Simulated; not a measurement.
# Bi2As3: geometry relaxation (part 1 of 2)

System: Bi2As3 (Pn-3m, 10 atoms in the cell).
Method: DFT PBE, scalar-relativistic, plane waves, PAW, no spin polarisation.

The structure was made by swapping elements on the sites of another compound; it need not be a known phase. It belongs to a series of runs on one base structure; here: Mg3P2 type (Pn-3m, No. 224). Figures and captions count atoms from 1; the log counts them from 0 in places.

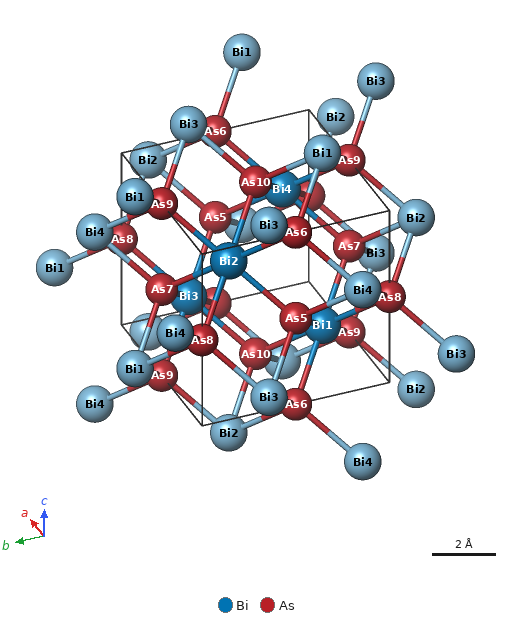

*The starting structure (ball-and-stick view of the cell of the calculation, seen at an oblique angle; neighbours outside the cell are drawn fainter; atoms are numbered from 1 in the order of the input).*

The input
```yaml
crystal:
  lattice:
    - [6.5758222196, 0.0, 0.0]
    - [0.0, 6.5758222196, 0.0]
    - [0.0, 0.0, 6.5758222196]
  atoms:
    - { symbol: Bi, position: [0.25, 0.25, 0.25] }
    - { symbol: Bi, position: [0.25, 0.75, 0.75] }
    - { symbol: Bi, position: [0.75, 0.75, 0.25] }
    - { symbol: Bi, position: [0.75, 0.25, 0.75] }
    - { symbol: As, position: [0.0, 0.5, 0.5] }
    - { symbol: As, position: [0.0, 0.5, 0.0] }
    - { symbol: As, position: [0.5, 0.0, 0.5] }
    - { symbol: As, position: [0.0, 0.0, 0.5] }
    - { symbol: As, position: [0.5, 0.0, 0.0] }
    - { symbol: As, position: [0.5, 0.5, 0.0] }
basis:
  ecutwfc: 420
kpoints:
  mp_grid: { grid: [4, 4, 4] }
hamiltonian:
  xc: pbe
scf:
  occupations: { method: gaussian, width: 0.1 }
  lower_state_search: "off"
output:
  forces: true
  stress: true
  eigenvalues: true
relax:
  adjacent_minimum: "off"
  f_tol: 0.04
  max_steps: 70
  cell: { stress_tol: 0.4 }
```

Run on 1 thread of Intel Xeon @ 2.50GHz (Skylake/Cascade Lake), 192 GiB of memory available, shared host.

Launched with:
```bash
dft run input.yaml --threads 1 --pin off --max-ram 2560MiB --backend cpu --events-out ev --progress --plain --runs-dir out
```

What the program printed
```
Engine: dft, x86_64-unknown-linux-gnu
Pseudopotentials: kind: paw
Pseudopotential: Bi, paw, valence charge 15, recommended cutoff 420 eV (normal), Bi.paw
Pseudopotential: As, paw, valence charge 15, recommended cutoff 420 eV (normal), As.paw
Functional definition: PBE
  parameter kappa = 0.804
  parameter beta = 0.06672455060314922
  exchange = pbe_x(kappa = kappa, mu = beta*pi^2/3)
  correlation = pbe_c(beta = beta)
Crystal: 10 atoms, lattice volume = 284.348 Å³
Basis set: ecut = 420 eV, 5497 PW (Γ), exchange–correlation on 90×90×90 points (8 copies of the dense FFT grid, shifted against one another)
Bands: 90, of which v1, the nominal top of the filled ones, is band 75 counted from 1 (74 counted from 0)
Symmetry: 48 space group operations
Space group: Pn-3m (ITA 224), of the structure as read, at distance tolerance 6.6e-5 Å
k-points: 10 of 64
Non-local potential: Bi, projectors of the file, l = 0: 2, l = 1: 2, l = 2: 2, l = 3: 2
Non-local potential: As, projectors of the file, l = 0: 2, l = 1: 2, l = 2: 3, l = 3: 1
PAW form: soft (Blöchl's): semilocal exchange-correlation on the pseudo side does not see the compensation charge
PAW one-centre angular grid: Bi, 590 points (default); XC on 64 Gauss nodes
PAW one-centre angular grid: As, 590 points (default); XC on 64 Gauss nodes
Initial density: superposition of atomic densities (neutral atoms: chi_scale 0, normalization atom), corrected by the library's trained network
Initial wavefunctions: pseudopotential atomic-orbital guess
Functional: x = pbe(κ = 0.804, μ = 0.2195149727645171), c = pbe(β = 0.06672455060314922)
SCF iter   1: F=—  HF=-78717.585867 eV  |F-HF|=—  |Δ(HF+E_count)|=         —  Δρ=4.26e-3  dr2=9.41e-2  ethr=1.77e-3  ⟨swp⟩=5.5  Hψ=3272  notcnv=0  defer=8
preconditioner: auto → LDOS  [metal: Δε(μ)=0.063 eV  Ē_g=8.590 eV  σ=0.100 eV  W_gap=0.34  n_scr=80 (ndim 8)  ℏωp=15.6 eV  f_vac=0.108  D(μ)=14.77/eV (n_scr^D=146)  β→1.0]
SCF iter   2: F=—  HF=-78717.553351 eV  |F-HF|=—  |Δ(HF+E_count)|=   3.25e-2  Δρ=1.68e-3  dr2=8.12e-3  ethr=6.27e-5  ⟨swp⟩=2.0  Hψ=1350  notcnv=0  defer=37
SCF iter   3: F=—  HF=-78717.553445 eV  |F-HF|=—  |Δ(HF+E_count)|=   9.38e-5  Δρ=4.41e-4  dr2=1.28e-3  ethr=5.41e-6  ⟨swp⟩=2.0  Hψ=1279  notcnv=0  defer=37
SCF iter   4: F=—  HF=-78717.553324 eV  |F-HF|=—  |Δ(HF+E_count)|=   1.21e-4  Δρ=2.48e-4  dr2=2.78e-4  ethr=8.51e-7  ⟨swp⟩=2.0  Hψ=1273  notcnv=0  defer=37
SCF iter   5: F=—  HF=-78717.553233 eV  |F-HF|=—  |Δ(HF+E_count)|=   9.13e-5  Δρ=3.41e-5  dr2=7.28e-6  ethr=1.86e-7  ⟨swp⟩=2.0  Hψ=1279  notcnv=0  defer=37
SCF iter   6: F=—  HF=-78717.553175 eV  |F-HF|=—  |Δ(HF+E_count)|=   5.76e-5  Δρ=9.78e-6  dr2=2.07e-7  ethr=4.86e-9  ⟨swp⟩=2.1  Hψ=1596  notcnv=0  defer=37
SCF iter   7: F=-78717.553175 eV  HF=-78717.553175 eV  |F-HF|=1.82e-8  |Δ(HF+E_count)|=   5.09e-7  Δρ=4.58e-6  dr2=7.75e-8  ethr=6.67e-11  ⟨swp⟩=10.3  Hψ=4575  notcnv=0
SCF 1 converged in 7 iterations: F = -78717.553175 eV  dr2 = 7.75e-8
  greatest PAW one-centre occupation: 0.999 electrons in one spin orbital (limit 2), on the As atom at site 9 (counted from 0), in its partial waves of l = 2
relax step   1: F+E_penalty+E_count = -78717.55317457 eV  Δ(F+E_penalty+E_count) = +0.000e0 eV  max|allowed force component| = 2.284e-18 eV/Å  Δτ_max = 0.0000 Å  P = +7.925 GPa  Ω = 284.348 Å³  (7 SCF iters, dr2 threshold 1.00e-7 eV, accepted)
Crystal: 10 atoms, lattice volume = 327.994 Å³
Basis set: ecut = 420 eV, 6403 PW (Γ), exchange–correlation on 90×90×90 points (8 copies of the dense FFT grid, shifted against one another)
Initial density: handed on by an earlier stage of this run
Initial wavefunctions: those handed on with the density
iter 1 solved again at ethr=3.53e-5 eV; its pass at ethr=3.10e-3 eV (dr2=5.30e-2 eV) is discarded
SCF iter   1: F=—  HF=-78718.423002 eV  |F-HF|=—  |Δ(HF+E_count)|=         —  Δρ=2.61e-3  dr2=5.56e-2  ethr=3.53e-5  ⟨swp⟩=2.0  Hψ=4979  notcnv=0
preconditioner: auto → LDOS  [metal: Δε(μ)=0.075 eV  Ē_g=7.919 eV  σ=0.100 eV  W_gap=0.38  n_scr=80 (ndim 8)  ℏωp=14.5 eV  f_vac=0.154  D(μ)=13.08/eV (n_scr^D=92)  β→1.0]
SCF iter   2: F=—  HF=-78718.415282 eV  |F-HF|=—  |Δ(HF+E_count)|=   7.72e-3  Δρ=1.07e-3  dr2=9.00e-3  ethr=3.53e-5  ⟨swp⟩=2.2  Hψ=1259  notcnv=0
SCF iter   3: F=—  HF=-78718.416604 eV  |F-HF|=—  |Δ(HF+E_count)|=   1.32e-3  Δρ=5.14e-4  dr2=1.55e-3  ethr=6.00e-6  ⟨swp⟩=2.1  Hψ=1591  notcnv=0
SCF iter   4: F=—  HF=-78718.414369 eV  |F-HF|=—  |Δ(HF+E_count)|=   2.23e-3  Δρ=1.34e-4  dr2=5.92e-5  ethr=1.03e-6  ⟨swp⟩=2.0  Hψ=1658  notcnv=0
SCF iter   5: F=—  HF=-78718.414386 eV  |F-HF|=—  |Δ(HF+E_count)|=   1.65e-5  Δρ=3.93e-5  dr2=6.84e-6  ethr=3.95e-8  ⟨swp⟩=2.9  Hψ=1740  notcnv=0
SCF iter   6: F=—  HF=-78718.414395 eV  |F-HF|=—  |Δ(HF+E_count)|=   8.87e-6  Δρ=1.31e-5  dr2=1.44e-6  ethr=6.67e-10  ⟨swp⟩=7.3  Hψ=4667  notcnv=0
SCF iter   7: F=-78718.414395 eV  HF=-78718.414395 eV  |F-HF|=4.22e-8  |Δ(HF+E_count)|=   2.22e-8  Δρ=5.42e-6  dr2=9.76e-8  ethr=6.67e-10  ⟨swp⟩=5.8  Hψ=3541  notcnv=0
SCF 2 converged in 7 iterations: F = -78718.414395 eV  dr2 = 9.76e-8
  greatest PAW one-centre occupation: 0.999 electrons in one spin orbital (limit 2), on the As atom at site 8 (counted from 0), in its partial waves of l = 2
relax step   2: F+E_penalty+E_count = -78718.41439474 eV  Δ(F+E_penalty+E_count) = -8.612e-1 eV  max|allowed force component| = 2.935e-18 eV/Å  Δτ_max = 0.0000 Å  P = -0.547 GPa  Ω = 327.994 Å³  energy of the carried Pulay correction = -7.134e-3 eV  (7 SCF iters, dr2 threshold 1.00e-6 eV, accepted)
Crystal: 10 atoms, lattice volume = 324.780 Å³
Basis set: ecut = 420 eV, 6355 PW (Γ), exchange–correlation on 90×90×90 points (8 copies of the dense FFT grid, shifted against one another)
iter 1 solved again at ethr=2.51e-7 eV; its pass at ethr=3.10e-3 eV (dr2=3.76e-4 eV) is discarded
SCF iter   1: F=—  HF=-78718.421525 eV  |F-HF|=—  |Δ(HF+E_count)|=         —  Δρ=1.60e-4  dr2=2.06e-4  ethr=2.51e-7  ⟨swp⟩=3.4  Hψ=4438  notcnv=0
preconditioner: auto → LDOS  [metal: Δε(μ)=0.092 eV  Ē_g=7.972 eV  σ=0.100 eV  W_gap=0.46  n_scr=80 (ndim 8)  ℏωp=14.6 eV  f_vac=0.139  D(μ)=12.53/eV (n_scr^D=92)  β→1.0]
SCF iter   2: F=—  HF=-78718.421489 eV  |F-HF|=—  |Δ(HF+E_count)|=   3.65e-5  Δρ=6.77e-5  dr2=3.10e-5  ethr=1.37e-7  ⟨swp⟩=2.5  Hψ=1476  notcnv=0
SCF iter   3: F=—  HF=-78718.421493 eV  |F-HF|=—  |Δ(HF+E_count)|=   3.68e-6  Δρ=3.43e-5  dr2=6.16e-6  ethr=2.06e-8  ⟨swp⟩=2.0  Hψ=1561  notcnv=0
SCF iter   4: F=-78718.421486 eV  HF=-78718.421486 eV  |F-HF|=1.57e-7  |Δ(HF+E_count)|=   6.79e-6  Δρ=8.02e-6  dr2=2.10e-7  ethr=4.98e-10  ⟨swp⟩=4.5  Hψ=4477  notcnv=0
SCF 3 converged in 4 iterations: F = -78718.421486 eV  dr2 = 2.10e-7
relax step   3: F+E_penalty+E_count = -78718.42148589 eV  Δ(F+E_penalty+E_count) = -7.091e-3 eV  max|allowed force component| = 1.802e-18 eV/Å  Δτ_max = 0.0000 Å  P = -0.108 GPa  Ω = 324.780 Å³  energy of the carried Pulay correction = -6.643e-3 eV  (4 SCF iters, dr2 threshold 7.47e-7 eV, accepted)
Basis set: ecut = 420 eV, 6355 PW (Γ), exchange–correlation on 96×96×96 points (8 copies of the dense FFT grid, shifted against one another)
Initial wavefunctions: pseudopotential atomic-orbital guess (no wavefunctions were taken with the density)
iter 1 solved again at ethr=1.44e-7 eV; its pass at ethr=3.10e-3 eV (dr2=2.16e-4 eV) is discarded
SCF iter   1: F=—  HF=-78718.391891 eV  |F-HF|=—  |Δ(HF+E_count)|=         —  Δρ=6.52e-4  dr2=6.82e-5  ethr=1.44e-7  ⟨swp⟩=3.6  Hψ=5603  notcnv=0
preconditioner: auto → LDOS  [metal: Δε(μ)=0.091 eV  Ē_g=7.973 eV  σ=0.100 eV  W_gap=0.46  n_scr=80 (ndim 8)  ℏωp=14.6 eV  f_vac=0.139  D(μ)=12.53/eV (n_scr^D=92)  β→1.0]
SCF iter   2: F=—  HF=-78718.428419 eV  |F-HF|=—  |Δ(HF+E_count)|=   3.65e-2  Δρ=3.63e-5  dr2=8.39e-6  ethr=4.54e-8  ⟨swp⟩=3.0  Hψ=1756  notcnv=0
SCF iter   3: F=—  HF=-78718.428337 eV  |F-HF|=—  |Δ(HF+E_count)|=   8.16e-5  Δρ=2.32e-5  dr2=3.42e-6  ethr=5.60e-9  ⟨swp⟩=2.0  Hψ=1663  notcnv=0
SCF iter   4: F=—  HF=-78718.428347 eV  |F-HF|=—  |Δ(HF+E_count)|=   1.00e-5  Δρ=1.54e-5  dr2=1.13e-6  ethr=2.28e-9  ⟨swp⟩=2.0  Hψ=1649  notcnv=0
SCF iter   5: F=—  HF=-78718.428360 eV  |F-HF|=—  |Δ(HF+E_count)|=   1.23e-5  Δρ=1.75e-6  dr2=1.20e-8  ethr=7.51e-10  ⟨swp⟩=2.0  Hψ=1167  notcnv=0
SCF iter   6: F=-78718.428360 eV  HF=-78718.428360 eV  |F-HF|=9.17e-10  |Δ(HF+E_count)|=   5.29e-8  Δρ=4.27e-7  dr2=1.02e-9  ethr=4.27e-12  ⟨swp⟩=5.8  Hψ=3176  notcnv=0
SCF 4 converged in 6 iterations: F = -78718.428360 eV  dr2 = 1.02e-9
relax step   4: F+E_penalty+E_count = -78718.42835961 eV  Δ(F+E_penalty+E_count) = -6.874e-3 eV  max|allowed force component| = 1.793e-18 eV/Å  Δτ_max = 0.0000 Å  P = -0.099 GPa  Ω = 324.780 Å³  stress off target by 9.85e-2 GPa  SCF on the basis re-selected at this cell (its energy is not comparable with the rows above)  (6 SCF iters)
```

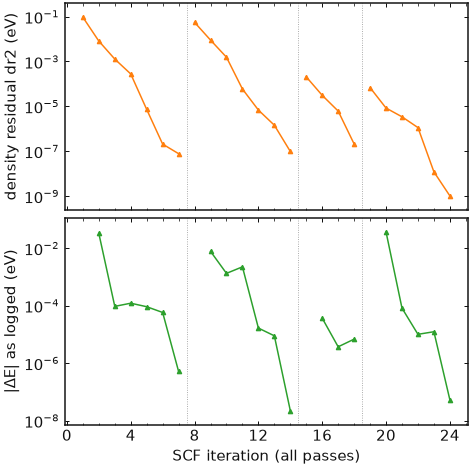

*Convergence of the self-consistent field: density residual dr2 and size of the energy change against the SCF iteration. The dotted lines part the SCF passes of the relaxation: geometry steps, rejected trials and re-solves on a re-selected basis.*

The passes take 7, 7, 4 and 6 iterations.

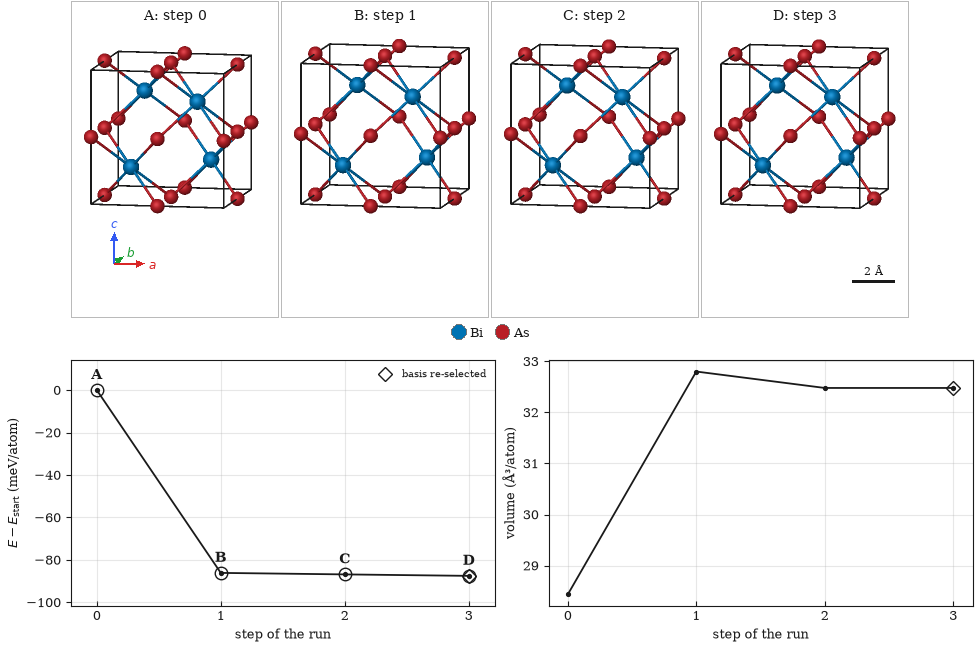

*Frames of the relaxation (ball-and-stick view of the cell of the calculation, seen at an oblique angle) above the curves, on which the letters mark them (the first geometry is step 0 here and step 1 in the log).*

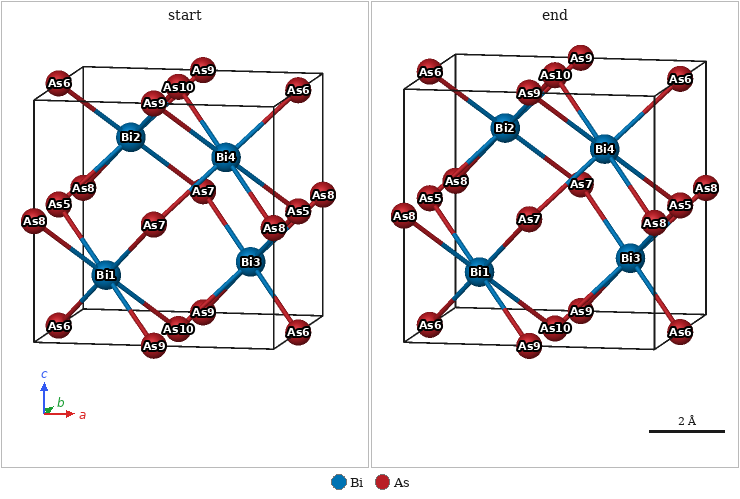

*Before (left) and after (right) the relaxation, at one scale (ball-and-stick view of the cell of the calculation, seen at an oblique angle).*

No atom moves by more than 0.005 Å relative to the cell. Cell: a = b = c 6.576 → 6.874 Å (+4.5 %). Volume +14.2 %. Among the contacts that change: Bi1–As10 2.847 → 2.976 Å. The space group stays Pn-3m (No. 224). The energy falls by 86.8 meV per atom in 2 geometry steps. All forces vanish by symmetry, so only the cell relaxes. Pressure: 7.93 GPa at the start and −0.10 GPa at the end. A last SCF at the same geometry on a re-selected plane-wave basis shifts the energy by −0.7 meV per atom. (Atoms are counted from 1 in the order of the input.)

```
basis re-selected at this cell: Δ(F+E_penalty+E_count) = -6.874e-3 eV, ΔP = +0.009 GPa vs the last step (what re-selecting the basis moved, of the pressure what is left beyond the Pulay correction that the steps carried, after the strain that the cell walked since its last selection, with what the two solves' SCF thresholds leave and, on support functions, any second-order correction that the steps lacked; it is no measure of the basis error at this ecutwfc). The dense FFT grid was sized anew with the basis: this SCF ran on 48×48×48 points, the steps before it on 45×45×45, so part of this shift can come from that change (see relax.cell in the input reference). This SCF's stress stands 9.85e-2 GPa from its target on what of the cell is left free (relax.cell.stress_tol is 4.00e-1 GPa) and its largest allowed force component is 1.79e-18 eV/Å (relax.f_tol is 4.00e-2 eV/Å): within both
SCF converged after 6 iterations
Free energy (F): -78718.428360 eV
Harris-Foulkes:  -78718.428360 eV  (|F-HF|=9.17e-10)
Internal energy: -78718.365653 eV  (E = F + TS)
E sigma→0 (E₀):  -78718.397006 eV
Entropy (-TS):   -0.062706 eV (-6.271 meV/atom)
Fermi energy:    7.553203 eV
```

The PBE cell relaxation behind this (10 atoms in its input) took 96 s on one thread of Intel Xeon Platinum 8259CL (Skylake/Cascade Lake). The machine was shared, and the program was a development build.
